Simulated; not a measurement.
**EuFe3: single-point calculation**

System: EuFe3 (4 atoms in the cell).
Method: DFT, PBE, plane waves, PAW, Ueff = 20 eV on Eu f.

The structure was built on a prototype by a generator; it need not be a known phase. The run did not end well. Figures and captions count atoms from 1; the log counts them from 0 in places.

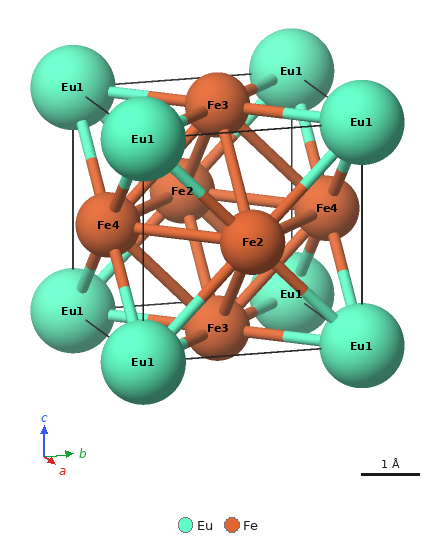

*The input geometry (ball-and-stick view of the cell of the calculation, seen slightly off an axis; atoms are numbered from 1 in the order of the input). An atom can appear more than once, as a periodic image.*

Near neighbours in the periodic cell (some may lie outside the picture): Eu has 12 Fe at 2.80 Å; Fe has 4 Eu at 2.80 Å and 8 Fe at 2.80 Å.

**What the run reported**

| quantity | value |
| --- | --- |
| outcome | stopped at the time limit |
| space group (tolerance 0.01 Å) | Pm-3m (221) |
| hardware | 2 threads of Arm Neoverse V2, 24 GiB of memory available, shared host |
| wall time | 96 s (CPU time 3.1 min) |
| peak memory | 0.46 GiB |

**Diagnosis**

A setting was made wrong on purpose: an enormous or negative U (`hamiltonian.hubbard`). Such a U drives the occupations to unphysical values. The run was cut off by its time limit, so the output is incomplete.

**Input file**
```yaml
crystal:
  lattice:
    - [3.9628383107, 0.0, 0.0]
    - [0.0, 3.9628383107, 0.0]
    - [0.0, 0.0, 3.9628383107]
  atoms:
    - { symbol: Eu, position: [0.0, 0.0, 0.0], spin: 7.0 }
    - { symbol: Fe, position: [0.0, 0.5, 0.5], spin: -2.5 }
    - { symbol: Fe, position: [0.5, 0.5, 0.0], spin: -2.5 }
    - { symbol: Fe, position: [0.5, 0.0, 0.5], spin: -2.5 }
basis:
  ecutwfc: 420
  ecutrho_ratio: 4
kpoints:
  mp_grid: { grid: [8, 8, 8] }
hamiltonian:
  xc: pbe
  hubbard: { sites: [{ species: Eu, l: f, u_eff: 20.0 }] }
scf:
  occupations: { method: gaussian, width: 0.05 }
  max_iter: 75
output:
  forces: true
  stress: true
magnetization:
  spin_polarized: true
```

Launched with:
```bash
dft run input.yaml --threads 2 --pin off --max-ram 2662MiB --backend cpu --events-out ev --progress --plain --runs-dir out
```

**The program's output**
```
Eu: projections on atomic orbitals take those of the free atom [Kr 4d10] 4f7 5s2 5p6 5d0 6s2, of charge +0.00 (hamiltonian.pseudopotentials.projection_atoms); the dataset's partial waves leave at most 1.0e-3 of an orbital's norm unspanned inside its sphere
Fe: projections on atomic orbitals take those of the free atom [Ne] 3s2 3p6 3d6 4s2, of charge +0.00 (hamiltonian.pseudopotentials.projection_atoms); the dataset's partial waves leave at most 1.1e-6 of an orbital's norm unspanned inside its sphere
Engine: dft, aarch64-unknown-linux-gnu
Pseudopotentials: kind: paw
Pseudopotential: Eu, paw, valence charge 17, recommended cutoff 420 eV (normal), Eu.paw
Pseudopotential: Fe, paw, valence charge 16, recommended cutoff 420 eV (normal), Fe.paw
Functional definition: PBE
  parameter kappa = 0.804
  parameter beta = 0.06672455060314922
  exchange = pbe_x(kappa = kappa, mu = beta*pi^2/3)
  correlation = pbe_c(beta = beta)
Crystal: 4 atoms, lattice volume = 62.233 Å³
Basis set: ecut = 420 eV, 1213 PW (Γ), exchange–correlation on 54×54×54 points (8 copies of the dense FFT grid, shifted against one another)
Bands: 48, of which v1, the nominal top of the filled ones, is band 33 counted from 1 (32 counted from 0)
Symmetry: 48 space group operations
Space group: Pm-3m (ITA 221), of the structure as read, at distance tolerance 4.0e-5 Å
Magnetic group: BNS 221.92 (UNI 1594), of the structure as read, at distance tolerance 4.0e-5 Å
k-points: 35 of 512
Non-local potential: Eu, projectors of the file, l = 0: 3, l = 1: 2, l = 2: 2, l = 3: 3
Non-local potential: Fe, projectors of the file, l = 0: 3, l = 1: 2, l = 2: 3, l = 3: 1
PAW form: soft (Blöchl's): semilocal exchange-correlation on the pseudo side does not see the compensation charge
PAW one-centre angular grid: Eu, 590 points (default); XC on 64 Gauss nodes
PAW one-centre angular grid: Fe, 590 points (default); XC on 64 Gauss nodes
Initial density: superposition of atomic densities (chi_scale 0.1, normalization cell)
Starting moments: Σ|m| = 7.5 μB on 3 of 4 sites
Initial wavefunctions: pseudopotential atomic-orbital guess
Functional: x = pbe(κ = 0.804, μ = 0.2195149727645171), c = pbe(β = 0.06672455060314922)
SCF iter   1: F=—  HF=-22201.491586 eV  |F-HF|=—  |Δ(HF+E_count)|=         —  Δρ=6.73e-2 (↑6.73e-2 ↓2.97e-2)  dr2=2.91e0  dr2_m=9.27e-1  M=-0.537 μB ∫|m|=14.967 μB  β_m=0.30  ethr=3.10e-3  ⟨swp⟩=5.6  Hψ=12739  notcnv=0  defer=46
preconditioner: auto → Kerker (q_TF=auto, 2.748 Å⁻¹)  [metal: Δε(μ)=0.017 eV  Ē_g=11.848 eV  σ=0.050 eV  W_gap=0.18  n_scr=26 (ndim 8)  ℏωp=29.4 eV  f_vac=0.000  D(μ)=8.10/eV (n_scr^D=122)]
spin=Collinear: Kerker preconditioning applied to the charge; magnetization (m = ρ↑ − ρ↓) channel mixes plain (no charge-response kernel on spin).
SCF iter   2: F=—  HF=-22202.643447 eV  |F-HF|=—  |Δ(HF+E_count)|=    1.15e0  Δρ=3.73e-2 (↑3.73e-2 ↓2.63e-2)  dr2=7.54e-1  dr2_m=4.08e-1  M=-0.236 μB ∫|m|=14.832 μB  β_m=0.46  ethr=3.10e-3  ⟨swp⟩=3.6  Hψ=5113  notcnv=0
SCF iter   3: F=—  HF=-22203.986491 eV  |F-HF|=—  |Δ(HF+E_count)|=    1.34e0  Δρ=3.02e-2 (↑3.02e-2 ↓1.07e-2)  dr2=7.57e-1  dr2_m=1.16e-1  M=-0.277 μB ∫|m|=15.121 μB  β_m=0.47  ethr=1.16e-3  ⟨swp⟩=4.4  Hψ=7319  notcnv=0
SCF iter   4: F=—  HF=-22204.178399 eV  |F-HF|=—  |Δ(HF+E_count)|=   1.92e-1  Δρ=9.11e-3 (↑7.29e-3 ↓9.11e-3)  dr2=4.97e-2  dr2_m=2.19e-2  M=-0.213 μB ∫|m|=15.149 μB  β_m=0.53  ethr=1.16e-3  ⟨swp⟩=4.2  Hψ=6628  notcnv=0
SCF iter   5: F=—  HF=-22204.199508 eV  |F-HF|=—  |Δ(HF+E_count)|=   2.11e-2  Δρ=4.05e-3 (↑4.05e-3 ↓3.54e-3)  dr2=7.17e-3  dr2_m=4.35e-3  M=-0.227 μB ∫|m|=15.222 μB  β_m=0.77  ethr=7.64e-5  ⟨swp⟩=3.6  Hψ=7265  notcnv=0
SCF iter   6: F=—  HF=-22204.224146 eV  |F-HF|=—  |Δ(HF+E_count)|=   2.46e-2  Δρ=1.69e-3 (↑1.69e-3 ↓7.78e-4)  dr2=7.54e-4  dr2_m=5.84e-4  M=-0.235 μB ∫|m|=15.218 μB  β_m=0.88  ethr=1.10e-5  ⟨swp⟩=2.1  Hψ=6652  notcnv=0
SCF iter   7: F=—  HF=-22204.225076 eV  |F-HF|=—  |Δ(HF+E_count)|=   9.30e-4  Δρ=6.19e-4 (↑6.19e-4 ↓2.46e-4)  dr2=2.06e-4  dr2_m=5.71e-5  M=-0.236 μB ∫|m|=15.234 μB  β_m=0.94  ethr=1.16e-6  ⟨swp⟩=2.3  Hψ=5793  notcnv=0
SCF iter   8: F=—  HF=-22200.267188 eV  |F-HF|=—  |Δ(HF+E_count)|=         —  Δρ=1.12e-1 (↑1.12e-1 ↓2.50e-3)  dr2=8.54e0  dr2_m=1.82e0  M=-0.356 μB ∫|m|=13.650 μB  β_m=0.94  ethr=3.17e-7  ⟨swp⟩=2.0  Hψ=5329  notcnv=0
Mixer restart at iter 8: flushing history
SCF iter   9: F=—  HF=-22206.031587 eV  |F-HF|=—  |Δ(HF+E_count)|=    5.76e0  Δρ=7.03e-2 (↑7.03e-2 ↓5.67e-2)  dr2=7.13e0  dr2_m=1.25e-1  M=-0.789 μB ∫|m|=14.257 μB  β_m=0.78  ethr=3.17e-7  ⟨swp⟩=9.3  Hψ=20198  notcnv=0  defer=6
SCF iter  10: F=—  HF=-22204.711465 eV  |F-HF|=—  |Δ(HF+E_count)|=    1.32e0  Δρ=6.12e-2 (↑6.12e-2 ↓4.60e-2)  dr2=6.29e0  dr2_m=5.00e-2  M=-0.196 μB ∫|m|=13.488 μB  β_m=0.61  ethr=3.17e-7  ⟨swp⟩=7.3  Hψ=17547  notcnv=0  defer=18
SCF iter  11: F=—  HF=-22203.884241 eV  |F-HF|=—  |Δ(HF+E_count)|=   8.27e-1  Δρ=1.20e-2 (↑1.18e-2 ↓1.20e-2)  dr2=4.42e-1  dr2_m=5.21e-3  M=-0.516 μB ∫|m|=13.862 μB  β_m=0.60  ethr=3.17e-7  ⟨swp⟩=5.2  Hψ=14411  notcnv=1  defer=13
SCF iter  12: F=—  HF=-22203.808147 eV  |F-HF|=—  |Δ(HF+E_count)|=   7.61e-2  Δρ=4.84e-3 (↑3.26e-3 ↓4.84e-3)  dr2=5.33e-2  dr2_m=2.19e-3  M=-0.542 μB ∫|m|=13.967 μB  β_m=0.80  ethr=3.17e-7  ⟨swp⟩=6.0  Hψ=12622  notcnv=0  defer=19
SCF iter  13: F=—  HF=-22203.802748 eV  |F-HF|=—  |Δ(HF+E_count)|=   5.40e-3  Δρ=1.51e-3 (↑1.02e-3 ↓1.51e-3)  dr2=2.72e-3  dr2_m=4.39e-4  M=-0.547 μB ∫|m|=14.047 μB  β_m=0.90  ethr=3.17e-7  ⟨swp⟩=5.3  Hψ=10172  notcnv=0  defer=9
SCF iter  14: F=—  HF=-22203.803329 eV  |F-HF|=—  |Δ(HF+E_count)|=   5.81e-4  Δρ=3.50e-4 (↑2.72e-4 ↓3.50e-4)  dr2=1.10e-4  dr2_m=1.80e-5  M=-0.549 μB ∫|m|=14.074 μB  β_m=0.95  ethr=3.17e-7  ⟨swp⟩=3.5  Hψ=6851  notcnv=0  defer=10
SCF iter  15: F=—  HF=-22203.803345 eV  |F-HF|=—  |Δ(HF+E_count)|=   1.59e-5  Δρ=1.65e-4 (↑1.65e-4 ↓1.09e-4)  dr2=4.58e-5  dr2_m=7.92e-7  M=-0.549 μB ∫|m|=14.081 μB  β_m=0.97  ethr=1.70e-7  ⟨swp⟩=2.4  Hψ=5365  notcnv=0  defer=7
SCF iter  16: F=—  HF=-22194.407272 eV  |F-HF|=—  |Δ(HF+E_count)|=         —  Δρ=1.22e-1 (↑1.22e-1 ↓6.08e-3)  dr2=8.93e0  dr2_m=2.31e0  M=-0.799 μB ∫|m|=12.401 μB  β_m=0.97  ethr=7.05e-8  ⟨swp⟩=1.5  Hψ=3773  notcnv=0  defer=1
Mixer restart at iter 16: flushing history
SCF iter  17: F=—  HF=-22199.828794 eV  |F-HF|=—  |Δ(HF+E_count)|=    5.42e0  Δρ=8.45e-2 (↑8.45e-2 ↓7.98e-2)  dr2=1.48e1  dr2_m=8.89e-2  M=-0.883 μB ∫|m|=13.005 μB  β_m=0.80  ethr=7.05e-8  ⟨swp⟩=7.6  Hψ=20798  notcnv=0
SCF iter  18: F=—  HF=-22198.931048 eV  |F-HF|=—  |Δ(HF+E_count)|=   8.98e-1  Δρ=9.41e-2 (↑9.41e-2 ↓6.91e-2)  dr2=1.45e1  dr2_m=1.58e-1  M=-0.194 μB ∫|m|=11.929 μB  β_m=0.59  ethr=7.05e-8  ⟨swp⟩=6.2  Hψ=17726  notcnv=0
SCF iter  19: F=—  HF=-22197.487298 eV  |F-HF|=—  |Δ(HF+E_count)|=    1.44e0  Δρ=3.50e-2 (↑3.50e-2 ↓3.45e-2)  dr2=2.91e0  dr2_m=1.12e-2  M=-0.552 μB ∫|m|=12.384 μB  β_m=0.68  ethr=7.05e-8  ⟨swp⟩=5.0  Hψ=14679  notcnv=0
SCF iter  20: F=—  HF=-22197.185385 eV  |F-HF|=—  |Δ(HF+E_count)|=   3.02e-1  Δρ=1.35e-2 (↑9.79e-3 ↓1.35e-2)  dr2=3.27e-1  dr2_m=3.80e-3  M=-0.685 μB ∫|m|=12.659 μB  β_m=0.84  ethr=7.05e-8  ⟨swp⟩=4.9  Hψ=12530  notcnv=0
SCF iter  21: F=—  HF=-22197.157421 eV  |F-HF|=—  |Δ(HF+E_count)|=   2.80e-2  Δρ=1.61e-3 (↑7.75e-4 ↓1.61e-3)  dr2=7.92e-4  dr2_m=6.30e-4  M=-0.786 μB ∫|m|=12.853 μB  β_m=0.92  ethr=7.05e-8  ⟨swp⟩=4.0  Hψ=10878  notcnv=1
```

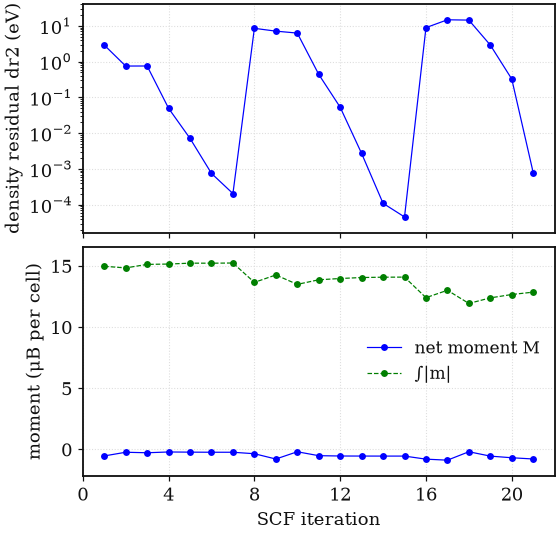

*Convergence of the self-consistent field: density residual dr2 and magnetic moment against the SCF iteration.*

The run ended after 21 iterations. The net moment doesn't settle. Over the last steps it still swings between −0.9 and −0.2 μB per cell.
